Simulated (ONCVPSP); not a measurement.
**Ge: generating and testing an ONCV potential**

Task: generate the file, and judge it by its errors in other configurations, its logarithmic derivatives, its ghosts and its cutoff.

Program: ONCVPSP 4.0.1.1 (patched build). Reference atom: LDA (Perdew-Wang 92), scalar-relativistic, spherical and spin-unpolarised. All values are calculated.

**1. The atom and the settings**

Typed settings, in words:

```
element                 : germanium (Ge, Z = 32)
type                    : optimised norm-conserving Vanderbilt (ONCV)
frozen core             : [Ar]
valence charge          : 14
reference configuration : 3d10 4s2 4p2
partial waves           : 4s: rc 1.80 bohr, ncon 3, nbas 7, qcut 4.3 1/bohr, 3 projectors, debl 0.8 Ha; 4p: rc 2.10 bohr, ncon 3, nbas 6, qcut 4.4 1/bohr, 2 projectors, debl 1.9 Ha; 3d: rc 1.25 bohr, ncon 3, nbas 7, qcut 10 1/bohr, 2 projectors, debl 0.3 Ha; f scattering state at 0.44 Ha: rc 1.80 bohr, ncon 4, nbas 7, qcut 6.9 1/bohr, 2 projectors, debl 2.1 Ha
local potential         : polynomial inside 0.90 bohr (lpopt 1, dvloc0 3 Ha)
core correction         : not asked for
```

**2. The generation run**

Ge.dat reads:

```
# ATOM AND REFERENCE CONFIGURATION
# atsym  z   nc   nv     iexc    psfile
  Ge 32.00    5    3  -001012      upf
#
#   n    l    f
    1    0    2.00
    2    0    2.00
    2    1    6.00
    3    0    2.00
    3    1    6.00
    3    2   10.00
    4    0    2.00
    4    1    2.00
#
# PSEUDOPOTENTIAL AND OPTIMIZATION
# lmax
    3
#
#   l,   rc,      ep,       ncon, nbas, qcut
    0    1.80    0.00    3    7    4.30
    1    2.10    0.00    3    6    4.40
    2    1.25    0.00    3    7   10.00
    3    1.80    0.44    4    7    6.90
#
# LOCAL POTENTIAL
# lloc, lpopt,  rc(5),   dvloc0
    4    1    0.90    3.00
#
# VANDERBILT-KLEINMAN-BYLANDER PROJECTORs
# l, nproj, debl
    0    3    0.80
    1    2    1.90
    2    2    0.30
    3    2    2.10
#
# MODEL CORE CHARGE
# icmod, fcfact, rcfact
    0    0.00    0.00
#
# LOG DERIVATIVE ANALYSIS
# epsh1, epsh2, depsh
   -3.00    5.00    0.02
#
# OUTPUT GRID
# rlmax, drl
    6.00    0.01
#
# TEST CONFIGURATIONS
# ncnf
    4
# nvcnf
#   n    l    f
    3
    3    2   10.00
    4    0    2.00
    4    1    1.00
#
    3
    3    2   10.00
    4    0    2.00
    4    1    0.00
#
    3
    3    2   10.00
    4    0    1.00
    4    1    0.00
#
    3
    3    2   10.00
    4    0    2.00
    4    1    1.50
#
```

The run is started by

```
$ oncvpsp.x < Ge.dat > Ge.out
```

What the program wrote to Ge.out (without the consistency checks and plot data):

```text
ONCVPSP  (Optimized Norm-Conservinng Vanderbilt PSeudopotential)
scalar-relativistic version 4.0.1.1, modified

#   n    l    f        energy (Ha)
    1    0    2.00    -4.0208007E+02
    2    0    2.00    -5.0326278E+01
    2    1    6.00    -4.4027711E+01
    3    0    2.00    -6.1642947E+00
    3    1    6.00    -4.2403417E+00
    3    2   10.00    -1.0862891E+00
    4    0    2.00    -4.3899520E-01
    4    1    2.00    -1.4871438E-01

Reference configufation results
  iterations    27
  all-electron total energy (Ha)   -2.09589946D+03

Begin loop to  construct optimized pseudo wave functions
and semi-local pseudopoentials for all angular momenta

   Wellstate for l =  0  n =  5
     eigenvalue =   0.3610
     asymptotic potential =   0.8610
     half-point radius =  4.7745

   Wellstate for l =  0  n =  6
     eigenvalue =   1.1610
     asymptotic potential =   1.6610
     half-point radius =  5.0409

Calculating optimized projector #   1

 for l=   0

    Fraction of norm inside rc  0.399248
    Optimizing pswf for qcut=   4.31 a_B^-1,  ecut=   9.28 Ha
    Residual kinetic energy error=  2.36D-04 Ha

    Energy error per electron        Cutoff
         Ha          eV             Ha
         0.01000     0.27211        5.42
         0.00100     0.02721        7.84
         0.00010     0.00272       14.72
         0.00001     0.00027       44.47

Calculating optimized projector #   2

 for l=   0

    Fraction of norm inside rc  0.144441
    Optimizing pswf for qcut=   4.31 a_B^-1,  ecut=   9.28 Ha
    Residual kinetic energy error=  2.25D-04 Ha

    Energy error per electron        Cutoff
         Ha          eV             Ha
         0.01000     0.27211        5.33
         0.00100     0.02721        7.89
         0.00010     0.00272       11.78
         0.00001     0.00027       40.78

Calculating optimized projector #   3

 for l=   0

    Fraction of norm inside rc  0.096735
    Optimizing pswf for qcut=   4.31 a_B^-1,  ecut=   9.28 Ha
    Residual kinetic energy error=  4.46D-04 Ha

    Energy error per electron        Cutoff
         Ha          eV             Ha
         0.01000     0.27211        6.02
         0.00100     0.02721        8.47
         0.00010     0.00272       15.88
         0.00001     0.00027       42.64

   Wellstate for l =  1  n =  6
     eigenvalue =   1.7513
     asymptotic potential =   2.2513
     half-point radius =  4.4642

Calculating optimized projector #   1

 for l=   1

    Fraction of norm inside rc  0.291629
    Optimizing pswf for qcut=   4.41 a_B^-1,  ecut=   9.72 Ha
    Residual kinetic energy error=  3.19D-05 Ha

    Energy error per electron        Cutoff
         Ha          eV             Ha
         0.01000     0.27211        1.86
         0.00100     0.02721        5.14
         0.00010     0.00272        8.48
         0.00001     0.00027       21.15

Calculating optimized projector #   2

 for l=   1

    Fraction of norm inside rc  0.129205
    Optimizing pswf for qcut=   4.41 a_B^-1,  ecut=   9.72 Ha
    Residual kinetic energy error=  3.91D-04 Ha

    Energy error per electron        Cutoff
         Ha          eV             Ha
         0.01000     0.27211        4.50
         0.00100     0.02721        8.42
         0.00010     0.00272       15.71
         0.00001     0.00027       30.05

WARNING wellstate: negative energy specified for n= 4 l=  2
WARNING scattering state with energy  0.25000000
WARNING will be used for the first projector

   Wellstate for l =  2  n =  4
     eigenvalue =   0.2500
     asymptotic potential =   0.7500
     half-point radius =  6.0433

Calculating optimized projector #   1

 for l=   2

    Fraction of norm inside rc  0.900641
    Optimizing pswf for qcut=  10.01 a_B^-1,  ecut=  50.09 Ha
    Residual kinetic energy error=  9.07D-04 Ha

    Energy error per electron        Cutoff
         Ha          eV             Ha
         0.01000     0.27211       42.79
         0.00100     0.02721       49.78
         0.00010     0.00272      154.24

Calculating optimized projector #   2

 for l=   2

    Fraction of norm inside rc  0.019624
    Optimizing pswf for qcut=  10.01 a_B^-1,  ecut=  50.09 Ha
    Residual kinetic energy error=  1.21D-04 Ha

    Energy error per electron        Cutoff
         Ha          eV             Ha
         0.01000     0.27211       33.94
         0.00100     0.02721       43.29
         0.00010     0.00272       51.25
         0.00001     0.00027      102.96

   Wellstate for l =  3  n =  4
     eigenvalue =   0.4400
     asymptotic potential =   0.9400
     half-point radius =  6.8851

   Wellstate for l =  3  n =  5
     eigenvalue =   2.5400
     asymptotic potential =   3.0400
     half-point radius =  3.4120

Calculating optimized projector #   1

 for l=   3

    Fraction of norm inside rc  0.005524
    Optimizing pswf for qcut=   6.90 a_B^-1,  ecut=  23.82 Ha
    Residual kinetic energy error=  3.68D-07 Ha

    Energy error per electron        Cutoff
         Ha          eV             Ha
         0.01000     0.27211        1.65
         0.00100     0.02721        4.51
         0.00010     0.00272       10.69
         0.00001     0.00027       16.87

Calculating optimized projector #   2

 for l=   3

    Fraction of norm inside rc  0.250004
    Optimizing pswf for qcut=   6.90 a_B^-1,  ecut=  23.82 Ha
    Residual kinetic energy error=  3.70D-04 Ha

    Energy error per electron        Cutoff
         Ha          eV             Ha
         0.01000     0.27211       15.33
         0.00100     0.02721       21.34
         0.00010     0.00272       30.22
         0.00001     0.00027       67.29

Construct Vanderbilt / Kleinmman-Bylander projectors

B matrix Hermiticity error, ll=   0
   1   2    4.1921E-05
   1   3   -8.1951E-05
   2   3    2.9743E-05

  Orthonormal projector coefficients  1.6322E+01  6.4878E+00  6.6878E-01

B matrix Hermiticity error, ll=   1
   1   2   -7.9101E-05

  Orthonormal projector coefficients  5.4603E+00  4.9190E-01

B matrix Hermiticity error, ll=   2
   1   2    1.0206E-04

  Orthonormal projector coefficients -1.1093E+01 -4.3337E+00

B matrix Hermiticity error, ll=   3
   1   2    1.0533E-05

  Orthonormal projector coefficients -2.5516E+00 -2.0869E+00

Pseudoatom total energy  -86.100190

Diagnostic tests using Vanderbilt-Kleinman-Bylander pseudopotentials
  1 or more projectors used as specified by nproj input data

   l    rcore       rmatch      e in        delta e   norm test  slope test

   0   1.8083582   1.8632638  -0.4389952   0.0000247   1.0000402   1.0004328
   0   1.8083582   1.8632638   0.3610048   0.0000684   1.0001417   1.0001417
   0   1.8083582   1.8632638   1.1610048   0.0000246   1.0002233   1.0002233

   1   2.1000709   2.1638337  -0.1487144   0.0000084   1.0000358   0.9984090
   1   2.1000709   2.1638337   1.7512856  -0.0000019   1.0002058   1.0002058

   2   1.2554737   1.2935926  -1.0862891  -0.0002419   1.0000137   0.9999168
   2   1.2554737   1.2935926   0.2500000   0.0000560   1.0003790   1.0003790

   3   1.8083582   1.8632638   0.4400000   0.0000172   1.0000324   1.0000324
   3   1.8083582   1.8632638   2.5400000   0.0000293   1.0001530   1.0001530

 Testing for bound ghosts
   n   l    E NL Schr. Eq   E Basis Diag.   E Cutoff

   1   0       -0.438970       -0.435162     79.76

   2   1       -0.148706       -0.138712     34.65

   3   2       -1.086531       -1.085918    164.34

 Testing for highly-localized positive-energy ghosts
       l    <radius>/rc     E Basis Diag.   E Cutoff

       0        0.227763        2.544194     79.76  WARNING - GHOST(+)

       1        0.959859        4.755125     34.65  WARNING - GHOST(+)

Test configuration 0

   n   l     f        eae           eps        diff
   1   0  2.0000 -402.08006791
   2   0  2.0000  -50.32627815
   2   1  6.0000  -44.02771123
   3   0  2.0000   -6.16429471
   3   1  6.0000   -4.24034169
   3   2 10.0000   -1.08628908   -1.08653093   -2.42D-04
   4   0  2.0000   -0.43899520   -0.43897046    2.47D-05
   4   1  2.0000   -0.14871438   -0.14870596    8.42D-06

    Total energies and differences
      AE_ref= -2.09589946D+03  AE_tst= -2.09589946D+03  dif=  0.00D+00
      PS_ref= -8.61001904D+01  PS_tst= -8.61001904D+01  dif= -1.68D-12
      PSP excitation error=  1.68D-12

Test configuration 1

   n   l     f        eae           eps        diff
   1   0  2.0000 -402.41701054
   2   0  2.0000  -50.66024650
   2   1  6.0000  -44.36208384
   3   0  2.0000   -6.49803710
   3   1  6.0000   -4.57407500
   3   2 10.0000   -1.41913436   -1.41833444    8.00D-04
   4   0  2.0000   -0.74021131   -0.74012927    8.20D-05
   4   1  1.0000   -0.42146137   -0.42145268    8.69D-06

    Total energies and differences
      AE_ref= -2.09589946D+03  AE_tst= -2.09561905D+03  dif=  2.80D-01
      PS_ref= -8.61001904D+01  PS_tst= -8.58197490D+01  dif=  2.80D-01
      PSP excitation error= -2.88D-05

Test configuration 2

   n   l     f        eae           eps        diff
   1   0  2.0000 -402.82842097
   2   0  2.0000  -51.06508515
   2   1  6.0000  -44.76777488
   3   0  2.0000   -6.90192104
   3   1  6.0000   -4.97785661
   3   2 10.0000   -1.82088312   -1.81815246    2.73D-03
   4   0  2.0000   -1.08894223   -1.08872834    2.14D-04

    Total energies and differences
      AE_ref= -2.09589946D+03  AE_tst= -2.09504172D+03  dif=  8.58D-01
      PS_ref= -8.61001904D+01  PS_tst= -8.52423513D+01  dif=  8.58D-01
      PSP excitation error= -1.00D-04

Test configuration 3

   n   l     f        eae           eps        diff
   1   0  2.0000 -403.35892087
   2   0  2.0000  -51.58296644
   2   1  6.0000  -45.28677520
   3   0  2.0000   -7.41979906
   3   1  6.0000   -5.49515852
   3   2 10.0000   -2.33293259   -2.32828251    4.65D-03
   4   0  1.0000   -1.50292907   -1.50195286    9.76D-04

    Total energies and differences
      AE_ref= -2.09589946D+03  AE_tst= -2.09374760D+03  dif=  2.15D+00
      PS_ref= -8.61001904D+01  PS_tst= -8.39486182D+01  dif=  2.15D+00
      PSP excitation error=  2.94D-04

Test configuration 4

   n   l     f        eae           eps        diff
   1   0  2.0000 -402.23787749
   2   0  2.0000  -50.48300349
   2   1  6.0000  -44.18458807
   3   0  2.0000   -6.32097365
   3   1  6.0000   -4.39702431
   3   2 10.0000   -1.24265448   -1.24248175    1.73D-04
   4   0  2.0000   -0.58225199   -0.58220454    4.74D-05
   4   1  1.5000   -0.27814479   -0.27813533    9.46D-06

    Total energies and differences
      AE_ref= -2.09589946D+03  AE_tst= -2.09579341D+03  dif=  1.06D-01
      PS_ref= -8.61001904D+01  PS_tst= -8.59941318D+01  dif=  1.06D-01
      PSP excitation error= -9.59D-06
```

Run time: 5.8 s. Hardware: 1 thread of Neoverse-N1, shared host.

The projector energies used in the d channel were -1.086, 0.250 Ha; the program set a typed value aside.

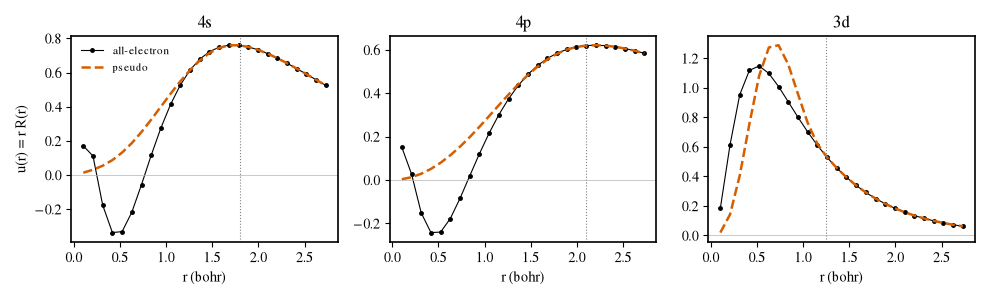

Bound waves of the atom and their pseudo partners (4s, 4p, 3d), with the matching radii dotted. The curves join 26 sampled radii, too few to resolve the innermost nodes.

**3. The configuration tests of the same run**

Excitation and ionisation energies from 3d10 4s2 4p2, with the error of the potential.

| valence configuration | charge | ΔE all-electron (eV) | error AE − PS (meV) |
| --- | --- | --- | --- |
| 3d10 4s2 4p1 | +1 | 7.630 | -0.8 |
| 3d10 4s2 4p0 | +2 | 23.340 | -2.7 |
| 3d10 4s1 4p0 | +3 | 58.555 | +8.0 |
| 3d10 4s2 4p1.5 | +0.5 | 2.886 | -0.3 |

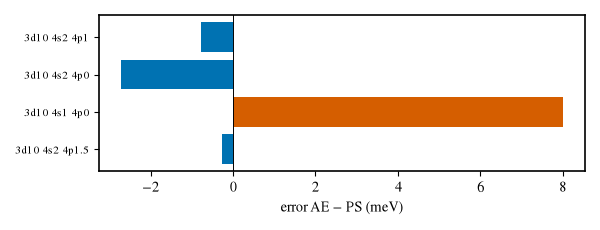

Error of the potential in each test configuration.

**4. Does it scatter like the atom?**

Taken from the files of the generation run. The phase is arctan(r·R′/R) of the radial function R, unwrapped, with energies in Ha. A pole is an energy at which the radial function vanishes at the test radius. The pseudo phase is shifted by a multiple of π to meet the all-electron one at the reference energy. Levels narrower than the energy grid can be missing from the poles. The last column is the largest difference on the grid between −0.5 and +0.5 Ha.

| channel | radius (bohr) | reference (Ha) | poles AE | poles PS | window around the reference with phases within 0.05 rad (Ha) | largest difference near zero (rad) |
| --- | --- | --- | --- | --- | --- | --- |
| s | 1.83 | -0.44 | 1.63 | 1.63, 2.54 | below 2.5 | 0.000 |
| p | 2.13 | -0.15 | 1.38 | 1.38, 4.91 | below 3.2 | 0.000 |
| d | 1.27 | -1.09 | -0.52 | -0.52 | the whole range | 0.000 |
| f | 1.83 | 0.44 | 4.36 | 4.35 | the whole range | 0.000 |

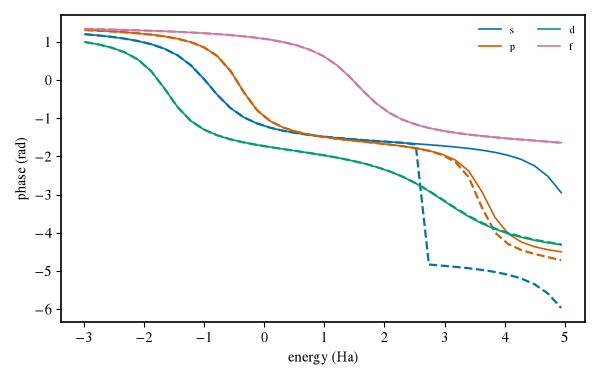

All-electron (solid) and pseudo (dashed) phases against energy.

**5. Plane-wave cutoff and ghosts**

Read off the output, the cutoffs (Ha) at which the residual kinetic energy of the hardest occupied pseudo-wave falls to 1 and 0.1 mHa per electron: 50 Ha and 154 Ha.

The program's own ghost test: no bound ghost flagged; GHOST(+) flagged for s at 69.2 eV, p at 129.4 eV.

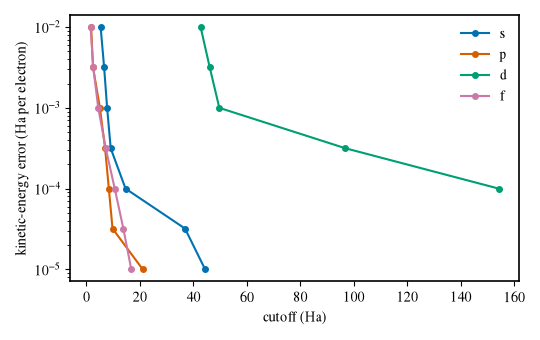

Convergence profile of the first projector's wave in each channel.

**6. Outcome**

| quantity | value |
| --- | --- |
| cutoffs for 1 and 0.1 mHa per electron, occupied waves | 50 Ha and 154 Ha |
| bound ghosts | none found |
| GHOST(+) flags | s at 69 eV, p at 129 eV |
| largest test error (AE − PS) | +8.0 meV, for 3d10 4s1 4p0 |
| largest phase difference near zero energy, channels read | 0.000 rad |
| projector energies reset by the program | d: -1.086, 0.250 Ha |

What this shows: The worst unpolarised test, 3d10 4s1 4p0, is off by 8.0 meV on 58.6 eV; by total energies transferability rates as good. It counts as hard, with 50 Ha needed at the looser tolerance. The tighter tolerance needs 154 Ha, and converged work needs a cutoff nearer that. At the looser tolerance the 3d wave is the slowest; 4s needs 8 Ha. No bound ghost shows below the valence levels. Near zero energy the phases of the channels with partial waves agree within 0.001 rad. The program also flags highly localised states, GHOST(+) (s, p). All of this concerns the isolated atom, not yet a solid.
